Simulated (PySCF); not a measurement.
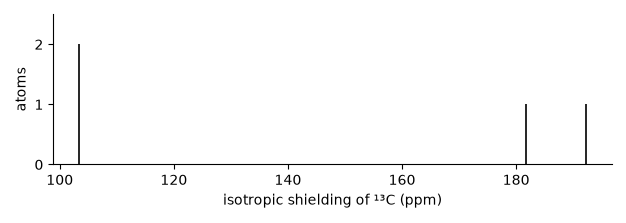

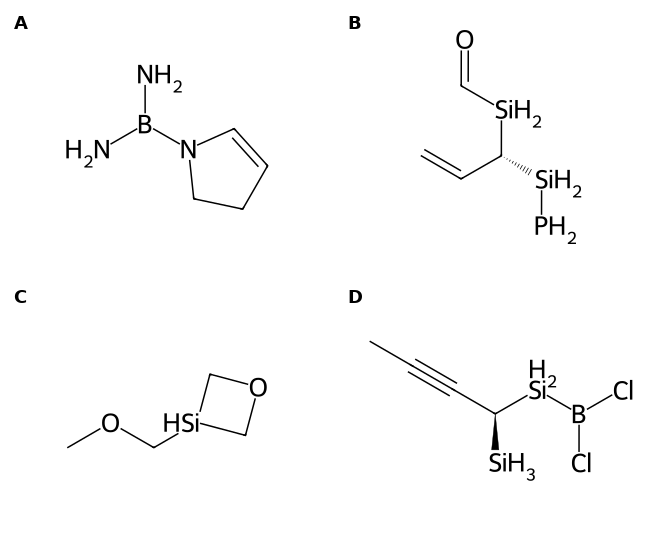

The sticks are computed shieldings of one of the molecules, for one fixed geometry (GFN2-xTB) with near-equal lines merged to their mean. Low shielding means a high chemical shift. Method: GIAO PBE0/pcSseg-1 NMR shielding, non-relativistic, gas phase (PySCF 2.14.0).

Match the spectrum to a structure.

Answer. D, `CC#C[C@H]([SiH3])[SiH2]B(Cl)Cl`. Its 4 C atoms give lines at 103.3 (2 atoms), 181.7, 192.3 ppm.

The geometry is semi-empirical. Around B, P, Si such bond lengths and angles can be off by a tenth of an ångström or more and by several degrees, and values that hang on the shape move with them.

Run times: 4 timed runs behind this (PBE0/pcSseg-1 NMR shielding; inputs of 17 to 19 atoms) took 60 s to 3 min of wall time each, on one thread of Intel Xeon at 2.5 GHz. The hosts were shared with other jobs.
